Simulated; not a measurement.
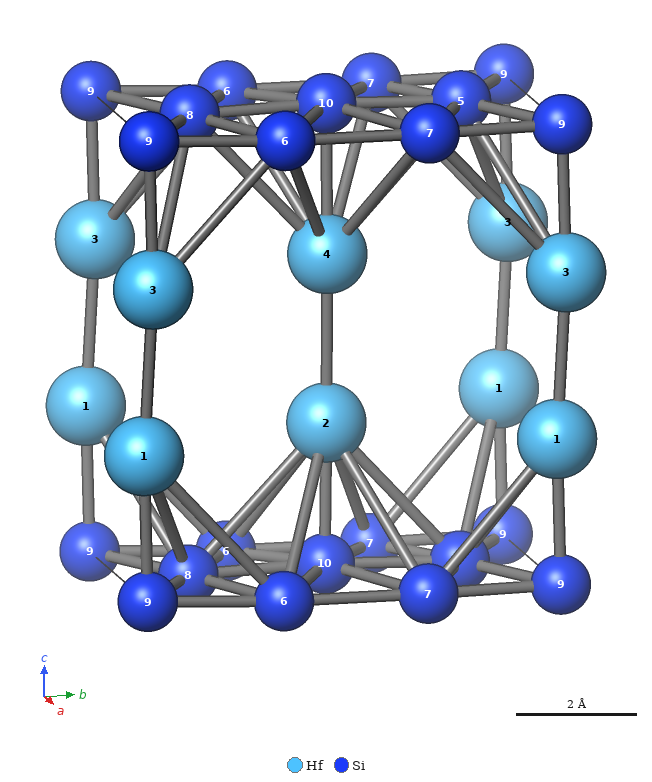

*The input geometry (ball-and-stick view of the cell of the calculation, seen slightly off an axis; atoms are numbered from 1 in the order of the input).*

Near neighbours in the crystal (not all of them lie inside the picture): Hf has 1 Hf at 2.86 to 2.93 Å and 7 Si at 2.43 to 3.57 Å; Si has 6 Hf at 3.33 to 3.57 Å and 6 Si at 2.26 to 2.55 Å; Si has 2 Hf at 2.43 to 2.56 Å and 6 Si at 2.30 to 2.55 Å.

# Geometry relaxation of Hf2Si3 (part 1 of 2)

The run: geometry relaxation of Hf2Si3 (P1, 10 atoms in the cell). Method and program: DFT PBE, scalar-relativistic, plane waves, PAW.

The structure was made by a generator, so it may or may not be a known phase. The run did not end well. Figures and captions count atoms from 1; the log counts them from 0 in places.

**What the program printed**
```
Engine: dft, x86_64-unknown-linux-gnu
Pseudopotentials: kind: paw
Pseudopotential: Hf, paw, valence charge 26, recommended cutoff 420 eV (normal), Hf.paw
Pseudopotential: Si, paw, valence charge 4, recommended cutoff 420 eV (normal), Si.paw
Functional definition: PBE
  parameter kappa = 0.804
  parameter beta = 0.06672455060314922
  exchange = pbe_x(kappa = kappa, mu = beta*pi^2/3)
  correlation = pbe_c(beta = beta)
Crystal: 10 atoms, lattice volume = 234.452 Å³
Basis set: ecut = 420 eV, 4555 PW (Γ), exchange–correlation on 60×96×108 points (8 copies of the dense FFT grid, shifted against one another)
Bands: 77, of which v1, the nominal top of the filled ones, is band 64 counted from 1 (63 counted from 0)
Symmetry: 1 space group operations
Space group: P1 (ITA 1), of the structure as read, at distance tolerance 6.2e-5 Å
k-points: 52 of 96 (time reversal used)
Non-local potential: Hf, projectors of the file, l = 0: 3, l = 1: 2, l = 2: 2, l = 3: 3
Non-local potential: Si, projectors of the file, l = 0: 2, l = 1: 2, l = 2: 2
PAW form: soft (Blöchl's): semilocal exchange-correlation on the pseudo side does not see the compensation charge
PAW one-centre angular grid: Hf, 590 points (default); XC on 64 Gauss nodes
PAW one-centre angular grid: Si, 110 points (default); XC on 64 Gauss nodes
Initial density: superposition of atomic densities (neutral atoms: chi_scale 0, normalization atom), corrected by the library's trained network
Initial wavefunctions: pseudopotential atomic-orbital guess
Functional: x = pbe(κ = 0.804, μ = 0.2195149727645171), c = pbe(β = 0.06672455060314922)
SCF iter   1: F=—  HF=-66688.772753 eV  |F-HF|=—  |Δ(HF+E_count)|=         —  Δρ=7.04e-3  dr2=8.61e-1  ethr=1.77e-3  ⟨swp⟩=5.4  Hψ=15170  notcnv=0
preconditioner: auto → Kerker (q_TF=auto, 2.467 Å⁻¹)  [metal: Δε(μ)=0.005 eV  Ē_g=10.734 eV  σ=0.200 eV  W_gap=0.01  n_scr=68 (ndim 8)  ℏωp=23.8 eV  f_vac=0.000  D(μ)=11.57/eV (n_scr^D=102)]
SCF iter   2: F=—  HF=-66688.715952 eV  |F-HF|=—  |Δ(HF+E_count)|=   5.68e-2  Δρ=3.93e-3  dr2=2.63e-1  ethr=6.73e-4  ⟨swp⟩=1.0  Hψ=4628  notcnv=0
SCF iter   3: F=—  HF=-66688.688587 eV  |F-HF|=—  |Δ(HF+E_count)|=   2.74e-2  Δρ=8.19e-4  dr2=4.72e-3  ethr=2.06e-4  ⟨swp⟩=2.0  Hψ=4399  notcnv=0
SCF iter   4: F=—  HF=-66688.688438 eV  |F-HF|=—  |Δ(HF+E_count)|=   1.49e-4  Δρ=6.41e-4  dr2=1.69e-3  ethr=3.69e-6  ⟨swp⟩=2.5  Hψ=7470  notcnv=0
SCF iter   5: F=—  HF=-66688.687101 eV  |F-HF|=—  |Δ(HF+E_count)|=   1.34e-3  Δρ=2.32e-4  dr2=4.87e-4  ethr=1.32e-6  ⟨swp⟩=2.0  Hψ=7240  notcnv=0
SCF iter   6: F=—  HF=-66688.687010 eV  |F-HF|=—  |Δ(HF+E_count)|=   9.16e-5  Δρ=8.55e-5  dr2=3.88e-5  ethr=3.80e-7  ⟨swp⟩=2.0  Hψ=4543  notcnv=0
SCF iter   7: F=—  HF=-66688.687288 eV  |F-HF|=—  |Δ(HF+E_count)|=   2.79e-4  Δρ=2.21e-5  dr2=1.59e-6  ethr=3.03e-8  ⟨swp⟩=2.0  Hψ=6122  notcnv=0  defer=125
SCF iter   8: F=—  HF=-66688.687289 eV  |F-HF|=—  |Δ(HF+E_count)|=   7.95e-7  Δρ=1.43e-5  dr2=6.51e-7  ethr=1.25e-9  ⟨swp⟩=2.0  Hψ=7331  notcnv=0  defer=125
SCF iter   9: F=—  HF=-66688.687288 eV  |F-HF|=—  |Δ(HF+E_count)|=   5.74e-7  Δρ=4.46e-6  dr2=8.39e-8  ethr=7.81e-11  ⟨swp⟩=10.0  Hψ=20781  notcnv=0
SCF iter  10: F=-66688.687288 eV  HF=-66688.687288 eV  |F-HF|=7.28e-10  |Δ(HF+E_count)|=   3.35e-8  Δρ=1.04e-6  dr2=2.49e-9  ethr=6.56e-11  ⟨swp⟩=4.5  Hψ=14005  notcnv=0
SCF 1 converged in 10 iterations: F = -66688.687288 eV  dr2 = 2.49e-9
  greatest PAW one-centre occupation: 0.998 electrons in one spin orbital (limit 2), on the Hf atom at site 3 (counted from 0), in its partial waves of l = 3
relax step   1: F+E_penalty+E_count = -66688.68728842 eV  Δ(F+E_penalty+E_count) = +0.000e0 eV  max|allowed force component| = 1.961e0 eV/Å  Δτ_max = 0.0000 Å  P = -0.075 GPa  Ω = 234.452 Å³  (10 SCF iters, dr2 threshold 1.00e-7 eV, accepted)
Crystal: 10 atoms, lattice volume = 230.608 Å³
Basis set: ecut = 420 eV, 4477 PW (Γ), exchange–correlation on 60×96×108 points (8 copies of the dense FFT grid, shifted against one another)
Initial density: handed on by an earlier stage of this run
Initial wavefunctions: those handed on with the density
iter 1 solved again at ethr=7.60e-4 eV; its pass at ethr=3.10e-3 eV (dr2=9.72e-1 eV) is discarded
SCF iter   1: F=—  HF=-66689.489100 eV  |F-HF|=—  |Δ(HF+E_count)|=         —  Δρ=1.47e-2  dr2=1.00e0  ethr=7.60e-4  ⟨swp⟩=1.0  Hψ=19273  notcnv=0
preconditioner: auto → Kerker (q_TF=auto, 2.473 Å⁻¹)  [metal: Δε(μ)=0.003 eV  Ē_g=10.704 eV  σ=0.200 eV  W_gap=0.01  n_scr=66 (ndim 8)  ℏωp=24.0 eV  f_vac=0.000  D(μ)=10.45/eV (n_scr^D=86)]
SCF iter   2: F=—  HF=-66689.386087 eV  |F-HF|=—  |Δ(HF+E_count)|=   1.03e-1  Δρ=7.88e-3  dr2=3.10e-1  ethr=7.60e-4  ⟨swp⟩=1.1  Hψ=4007  notcnv=0
SCF iter   3: F=—  HF=-66689.346420 eV  |F-HF|=—  |Δ(HF+E_count)|=   3.97e-2  Δρ=1.50e-3  dr2=1.32e-2  ethr=2.42e-4  ⟨swp⟩=2.0  Hψ=6024  notcnv=0
SCF iter   4: F=—  HF=-66689.338950 eV  |F-HF|=—  |Δ(HF+E_count)|=   7.47e-3  Δρ=1.04e-3  dr2=5.87e-3  ethr=1.03e-5  ⟨swp⟩=2.0  Hψ=7391  notcnv=0
SCF iter   5: F=—  HF=-66689.338100 eV  |F-HF|=—  |Δ(HF+E_count)|=   8.50e-4  Δρ=3.51e-4  dr2=8.01e-4  ethr=4.58e-6  ⟨swp⟩=2.0  Hψ=4575  notcnv=0
SCF iter   6: F=—  HF=-66689.338270 eV  |F-HF|=—  |Δ(HF+E_count)|=   1.70e-4  Δρ=1.09e-4  dr2=5.65e-5  ethr=6.26e-7  ⟨swp⟩=2.0  Hψ=7374  notcnv=0
SCF iter   7: F=—  HF=-66689.338270 eV  |F-HF|=—  |Δ(HF+E_count)|=   1.43e-7  Δρ=8.36e-5  dr2=2.33e-5  ethr=4.42e-8  ⟨swp⟩=2.0  Hψ=7358  notcnv=0
SCF iter   8: F=—  HF=-66689.338246 eV  |F-HF|=—  |Δ(HF+E_count)|=   2.36e-5  Δρ=2.40e-5  dr2=1.93e-6  ethr=1.82e-8  ⟨swp⟩=2.0  Hψ=7410  notcnv=0
SCF iter   9: F=-66689.338246 eV  HF=-66689.338247 eV  |F-HF|=1.35e-7  |Δ(HF+E_count)|=   1.40e-7  Δρ=9.38e-6  dr2=3.81e-7  ethr=7.81e-10  ⟨swp⟩=9.1  Hψ=18429  notcnv=0
SCF 2 converged in 9 iterations: F = -66689.338246 eV  dr2 = 3.81e-7
[... from here on the iterations of each SCF are left out, up to the last one ...]
relax step   2: F+E_penalty+E_count = -66689.33824643 eV  Δ(F+E_penalty+E_count) = -6.510e-1 eV  max|allowed force component| = 1.030e0 eV/Å  Δτ_max = 0.1958 Å  P = +0.818 GPa  Ω = 230.608 Å³  energy of the carried Pulay correction = +6.419e-4 eV  (9 SCF iters, dr2 threshold 1.00e-6 eV, accepted)
Crystal: 10 atoms, lattice volume = 230.381 Å³
Basis set: ecut = 420 eV, 4465 PW (Γ), exchange–correlation on 60×96×108 points (8 copies of the dense FFT grid, shifted against one another)
preconditioner: auto → Kerker (q_TF=auto, 2.474 Å⁻¹)  [metal: Δε(μ)=0.007 eV  Ē_g=10.701 eV  σ=0.200 eV  W_gap=0.02  n_scr=66 (ndim 8)  ℏωp=24.0 eV  f_vac=0.000  D(μ)=9.26/eV (n_scr^D=74)]
SCF 3 converged in 9 iterations: F = -66690.169514 eV  dr2 = 7.08e-7
relax step   3: F+E_penalty+E_count = -66690.16951450 eV  Δ(F+E_penalty+E_count) = -8.313e-1 eV  max|allowed force component| = 1.223e0 eV/Å  Δτ_max = 0.1988 Å  P = +0.754 GPa  Ω = 230.381 Å³  energy of the carried Pulay correction = +6.802e-4 eV  (9 SCF iters, dr2 threshold 1.00e-6 eV, accepted)
Crystal: 10 atoms, lattice volume = 230.016 Å³
Basis set: ecut = 420 eV, 4459 PW (Γ), exchange–correlation on 60×96×108 points (8 copies of the dense FFT grid, shifted against one another)
preconditioner: auto → Kerker (q_TF=auto, 2.474 Å⁻¹)  [metal: Δε(μ)=0.013 eV  Ē_g=10.701 eV  σ=0.200 eV  W_gap=0.04  n_scr=66 (ndim 8)  ℏωp=24.0 eV  f_vac=0.002  D(μ)=8.58/eV (n_scr^D=70)]
SCF 4 converged in 10 iterations: F = -66691.126152 eV  dr2 = 5.80e-7
relax step   4: F+E_penalty+E_count = -66691.12615168 eV  Δ(F+E_penalty+E_count) = -9.566e-1 eV  max|allowed force component| = 1.188e0 eV/Å  Δτ_max = 0.1960 Å  P = +1.022 GPa  Ω = 230.016 Å³  energy of the carried Pulay correction = +7.417e-4 eV  (10 SCF iters, dr2 threshold 1.00e-6 eV, accepted)
Crystal: 10 atoms, lattice volume = 229.614 Å³
preconditioner: auto → LDOS  [metal: Δε(μ)=0.010 eV  Ē_g=10.682 eV  σ=0.200 eV  W_gap=0.03  n_scr=64 (ndim 8)  ℏωp=24.0 eV  f_vac=0.025  D(μ)=8.74/eV (n_scr^D=74)  β→1.0]
SCF 5 converged in 8 iterations: F = -66692.022127 eV  dr2 = 3.82e-7
relax step   5: F+E_penalty+E_count = -66692.02212677 eV  Δ(F+E_penalty+E_count) = -8.960e-1 eV  max|allowed force component| = 1.339e0 eV/Å  Δτ_max = 0.1966 Å  P = +1.431 GPa  Ω = 229.614 Å³  energy of the carried Pulay correction = +8.097e-4 eV  (8 SCF iters, dr2 threshold 1.00e-6 eV, accepted)
Crystal: 10 atoms, lattice volume = 231.966 Å³
Basis set: ecut = 420 eV, 4519 PW (Γ), exchange–correlation on 60×96×108 points (8 copies of the dense FFT grid, shifted against one another)
preconditioner: auto → LDOS  [metal: Δε(μ)=0.012 eV  Ē_g=10.624 eV  σ=0.200 eV  W_gap=0.03  n_scr=60 (ndim 8)  ℏωp=23.9 eV  f_vac=0.049  D(μ)=8.47/eV (n_scr^D=70)  β→1.0]
SCF 6 converged in 8 iterations: F = -66693.025629 eV  dr2 = 1.91e-7
relax step   6: F+E_penalty+E_count = -66693.02562919 eV  Δ(F+E_penalty+E_count) = -1.004e0 eV  max|allowed force component| = 1.103e0 eV/Å  Δτ_max = 0.1950 Å  P = +0.498 GPa  Ω = 231.966 Å³  energy of the carried Pulay correction = +4.140e-4 eV  (8 SCF iters, dr2 threshold 1.00e-6 eV, accepted)
Crystal: 10 atoms, lattice volume = 228.611 Å³
Basis set: ecut = 420 eV, 4473 PW (Γ), exchange–correlation on 60×96×108 points (8 copies of the dense FFT grid, shifted against one another)
preconditioner: auto → LDOS  [metal: Δε(μ)=0.007 eV  Ē_g=10.592 eV  σ=0.200 eV  W_gap=0.02  n_scr=58 (ndim 8)  ℏωp=24.1 eV  f_vac=0.049  D(μ)=8.32/eV (n_scr^D=70)  β→1.0]
SCF 7 converged in 8 iterations: F = -66693.825870 eV  dr2 = 1.47e-7
relax step   7: F+E_penalty+E_count = -66693.82587045 eV  Δ(F+E_penalty+E_count) = -8.002e-1 eV  max|allowed force component| = 1.173e0 eV/Å  Δτ_max = 0.2000 Å  P = +0.289 GPa  Ω = 228.611 Å³  energy of the carried Pulay correction = +9.797e-4 eV  (8 SCF iters, dr2 threshold 1.00e-6 eV, accepted)
Crystal: 10 atoms, lattice volume = 225.292 Å³
Basis set: ecut = 420 eV, 4407 PW (Γ), exchange–correlation on 60×96×108 points (8 copies of the dense FFT grid, shifted against one another)
preconditioner: auto → LDOS  [metal: Δε(μ)=0.003 eV  Ē_g=10.587 eV  σ=0.200 eV  W_gap=0.01  n_scr=58 (ndim 8)  ℏωp=24.2 eV  f_vac=0.045  D(μ)=8.37/eV (n_scr^D=66)  β→1.0]
SCF 8 converged in 8 iterations: F = -66694.554612 eV  dr2 = 2.42e-7
relax step   8: F+E_penalty+E_count = -66694.55461228 eV  Δ(F+E_penalty+E_count) = -7.287e-1 eV  max|allowed force component| = 9.186e-1 eV/Å  Δτ_max = 0.1949 Å  P = -0.129 GPa  Ω = 225.292 Å³  energy of the carried Pulay correction = +1.547e-3 eV  (8 SCF iters, dr2 threshold 1.00e-6 eV, accepted)
Crystal: 10 atoms, lattice volume = 218.945 Å³
Basis set: ecut = 420 eV, 4285 PW (Γ), exchange–correlation on 60×96×108 points (8 copies of the dense FFT grid, shifted against one another)
preconditioner: auto → LDOS  [metal: Δε(μ)=0.010 eV  Ē_g=10.578 eV  σ=0.200 eV  W_gap=0.03  n_scr=56 (ndim 8)  ℏωp=24.6 eV  f_vac=0.031  D(μ)=8.09/eV (n_scr^D=64)  β→1.0]
SCF 9 converged in 8 iterations: F = -66695.274116 eV  dr2 = 5.58e-7
relax step   9: F+E_penalty+E_count = -66695.27411568 eV  Δ(F+E_penalty+E_count) = -7.195e-1 eV  max|allowed force component| = 6.693e-1 eV/Å  Δτ_max = 0.2000 Å  P = -0.290 GPa  Ω = 218.945 Å³  energy of the carried Pulay correction = +2.656e-3 eV  (8 SCF iters, dr2 threshold 1.00e-6 eV, accepted)
Crystal: 10 atoms, lattice volume = 212.296 Å³
Basis set: ecut = 420 eV, 4167 PW (Γ), exchange–correlation on 60×96×108 points (8 copies of the dense FFT grid, shifted against one another)
preconditioner: auto → LDOS  [metal: Δε(μ)=0.026 eV  Ē_g=10.577 eV  σ=0.200 eV  W_gap=0.07  n_scr=56 (ndim 8)  ℏωp=25.0 eV  f_vac=0.019  D(μ)=7.27/eV (n_scr^D=56)  β→1.0]
SCF 10 converged in 8 iterations: F = -66695.843358 eV  dr2 = 3.21e-7
relax step  10: F+E_penalty+E_count = -66695.84335836 eV  Δ(F+E_penalty+E_count) = -5.692e-1 eV  max|allowed force component| = 5.019e-1 eV/Å  Δτ_max = 0.1960 Å  P = -0.047 GPa  Ω = 212.296 Å³  energy of the carried Pulay correction = +3.852e-3 eV  (8 SCF iters, dr2 threshold 1.00e-6 eV, accepted)
Crystal: 10 atoms, lattice volume = 206.078 Å³
Basis set: ecut = 420 eV, 4049 PW (Γ), exchange–correlation on 60×96×108 points (8 copies of the dense FFT grid, shifted against one another)
preconditioner: auto → Kerker (q_TF=auto, 2.520 Å⁻¹)  [metal: Δε(μ)=0.009 eV  Ē_g=10.569 eV  σ=0.200 eV  W_gap=0.03  n_scr=56 (ndim 8)  ℏωp=25.3 eV  f_vac=0.008  D(μ)=6.49/eV (n_scr^D=44)]
SCF 11 converged in 11 iterations: F = -66696.312431 eV  dr2 = 9.66e-8
relax step  11: F+E_penalty+E_count = -66696.31243136 eV  Δ(F+E_penalty+E_count) = -4.691e-1 eV  max|allowed force component| = 5.106e-1 eV/Å  Δτ_max = 0.2000 Å  P = -0.114 GPa  Ω = 206.078 Å³  energy of the carried Pulay correction = +5.003e-3 eV  (11 SCF iters, dr2 threshold 1.00e-6 eV, accepted)
Crystal: 10 atoms, lattice volume = 201.975 Å³
Basis set: ecut = 420 eV, 3975 PW (Γ), exchange–correlation on 60×96×108 points (8 copies of the dense FFT grid, shifted against one another)
iter 1 solved again at ethr=6.23e-4 eV; its pass at ethr=3.10e-3 eV (dr2=7.98e-1 eV) is discarded
SCF iter   1: F=—  HF=-66696.750791 eV  |F-HF|=—  |Δ(HF+E_count)|=         —  Δρ=1.20e-2  dr2=7.73e-1  ethr=6.23e-4  ⟨swp⟩=2.0  Hψ=23647  notcnv=0
preconditioner: auto → Kerker (q_TF=auto, 2.529 Å⁻¹)  [metal: Δε(μ)=0.026 eV  Ē_g=10.594 eV  σ=0.200 eV  W_gap=0.07  n_scr=54 (ndim 8)  ℏωp=25.6 eV  f_vac=0.005  D(μ)=6.12/eV (n_scr^D=44)]
SCF iter   2: F=—  HF=-66696.661197 eV  |F-HF|=—  |Δ(HF+E_count)|=   8.96e-2  Δρ=6.80e-3  dr2=2.64e-1  ethr=6.04e-4  ⟨swp⟩=1.2  Hψ=4016  notcnv=0
SCF iter   3: F=—  HF=-66696.633371 eV  |F-HF|=—  |Δ(HF+E_count)|=   2.78e-2  Δρ=1.34e-3  dr2=7.12e-3  ethr=2.06e-4  ⟨swp⟩=2.0  Hψ=7023  notcnv=0
SCF iter   4: F=—  HF=-66696.630513 eV  |F-HF|=—  |Δ(HF+E_count)|=   2.86e-3  Δρ=1.09e-3  dr2=4.42e-3  ethr=5.56e-6  ⟨swp⟩=3.4  Hψ=10151  notcnv=0
SCF iter   5: F=—  HF=-66696.629144 eV  |F-HF|=—  |Δ(HF+E_count)|=   1.37e-3  Δρ=4.00e-4  dr2=1.02e-3  ethr=3.45e-6  ⟨swp⟩=2.0  Hψ=7014  notcnv=0
SCF iter   6: F=—  HF=-66696.629032 eV  |F-HF|=—  |Δ(HF+E_count)|=   1.11e-4  Δρ=1.96e-4  dr2=3.00e-4  ethr=7.99e-7  ⟨swp⟩=2.1  Hψ=7120  notcnv=0
SCF iter   7: F=—  HF=-66696.629208 eV  |F-HF|=—  |Δ(HF+E_count)|=   1.76e-4  Δρ=9.21e-5  dr2=4.40e-5  ethr=2.34e-7  ⟨swp⟩=2.0  Hψ=6937  notcnv=0
SCF iter   8: F=—  HF=-66696.629182 eV  |F-HF|=—  |Δ(HF+E_count)|=   2.62e-5  Δρ=3.60e-5  dr2=6.01e-6  ethr=3.44e-8  ⟨swp⟩=3.0  Hψ=7656  notcnv=0
SCF iter   9: F=—  HF=-66696.629182 eV  |F-HF|=—  |Δ(HF+E_count)|=   1.56e-7  Δρ=1.79e-5  dr2=1.58e-6  ethr=4.70e-9  ⟨swp⟩=2.1  Hψ=7178  notcnv=0
SCF iter  10: F=-66696.629181 eV  HF=-66696.629182 eV  |F-HF|=6.13e-7  |Δ(HF+E_count)|=   6.13e-8  Δρ=8.28e-6  dr2=3.59e-7  ethr=7.81e-10  ⟨swp⟩=9.8  Hψ=25077  notcnv=0
SCF 12 converged in 10 iterations: F = -66696.629181 eV  dr2 = 3.59e-7
relax step  12: F+E_penalty+E_count = -66696.62918116 eV  Δ(F+E_penalty+E_count) = -3.167e-1 eV  max|allowed force component| = 4.168e-1 eV/Å  Δτ_max = 0.1959 Å  P = +0.052 GPa  Ω = 201.975 Å³  energy of the carried Pulay correction = +5.781e-3 eV  (10 SCF iters, dr2 threshold 1.00e-6 eV, accepted)
Crystal: 10 atoms, lattice volume = 199.788 Å³
Basis set: ecut = 420 eV, 3935 PW (Γ), exchange–correlation on 60×96×108 points (8 copies of the dense FFT grid, shifted against one another)
iter 1 solved again at ethr=8.14e-4 eV; its pass at ethr=3.10e-3 eV (dr2=1.04e0 eV) is discarded
SCF iter   1: F=—  HF=-66697.147545 eV  |F-HF|=—  |Δ(HF+E_count)|=         —  Δρ=1.30e-2  dr2=1.03e0  ethr=8.14e-4  ⟨swp⟩=2.0  Hψ=23801  notcnv=0
preconditioner: auto → Kerker (q_TF=auto, 2.533 Å⁻¹)  [metal: Δε(μ)=0.005 eV  Ē_g=10.609 eV  σ=0.200 eV  W_gap=0.01  n_scr=54 (ndim 8)  ℏωp=25.7 eV  f_vac=0.005  D(μ)=6.07/eV (n_scr^D=44)]
SCF iter   2: F=—  HF=-66697.037121 eV  |F-HF|=—  |Δ(HF+E_count)|=   1.10e-1  Δρ=7.29e-3  dr2=3.56e-1  ethr=8.07e-4  ⟨swp⟩=1.2  Hψ=4014  notcnv=0
SCF iter   3: F=—  HF=-66697.005534 eV  |F-HF|=—  |Δ(HF+E_count)|=   3.16e-2  Δρ=1.59e-3  dr2=7.94e-3  ethr=2.78e-4  ⟨swp⟩=2.2  Hψ=6743  notcnv=0  defer=5
SCF iter   4: F=—  HF=-66697.000868 eV  |F-HF|=—  |Δ(HF+E_count)|=   4.67e-3  Δρ=1.44e-3  dr2=7.79e-3  ethr=6.20e-6  ⟨swp⟩=3.0  Hψ=9616  notcnv=0  defer=4
```

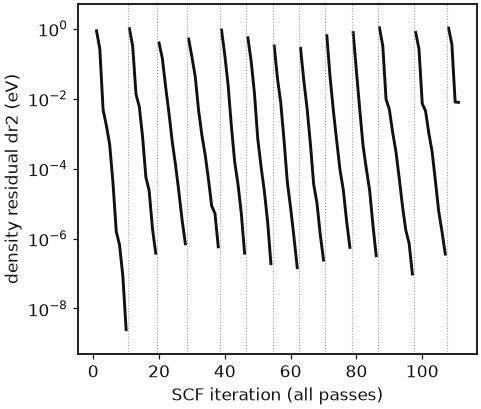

*Convergence of the self-consistent field: density residual dr2 against the SCF iteration. Dotted lines part the SCF passes that the log prints in full.*

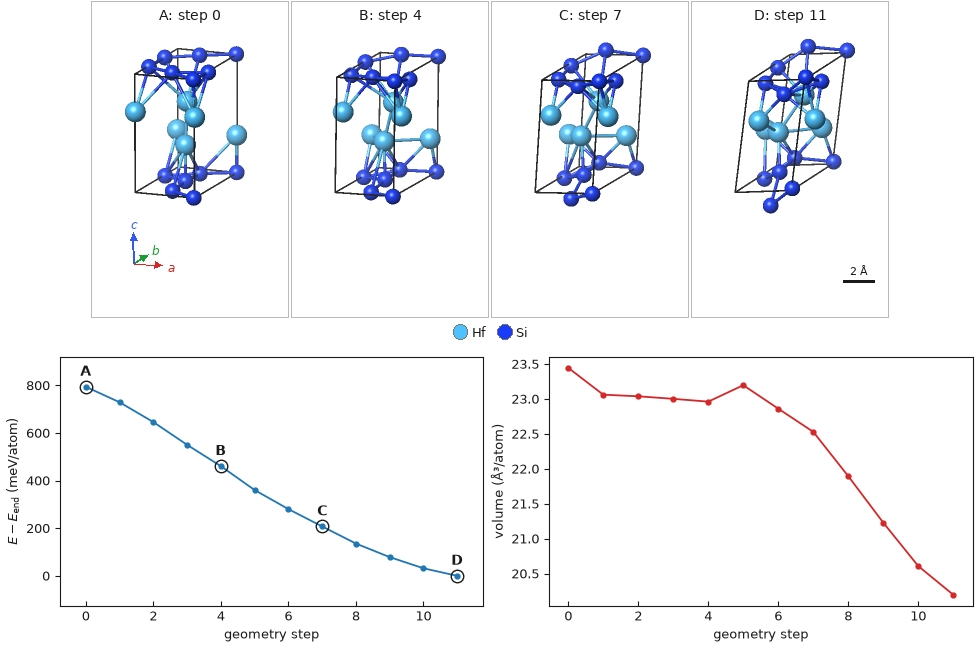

*Frames of the relaxation (ball-and-stick view of the cell of the calculation, seen slightly off an axis) above the curves, on which the letters mark them (the first geometry is step 0 here and step 1 in the log).*

The PBE cell relaxation behind this (10 atoms in its input) was stopped at its time limit after 9.6 min of wall time on one thread of AMD EPYC 9R45 (Zen 5), with a peak memory of 0.94 GiB. Command: `dft run input.yaml --threads 1 --pin off --max-ram 2560MiB --backend cpu --events-out ev --progress --plain --runs-dir out`. The host was shared, and the program was a development build.
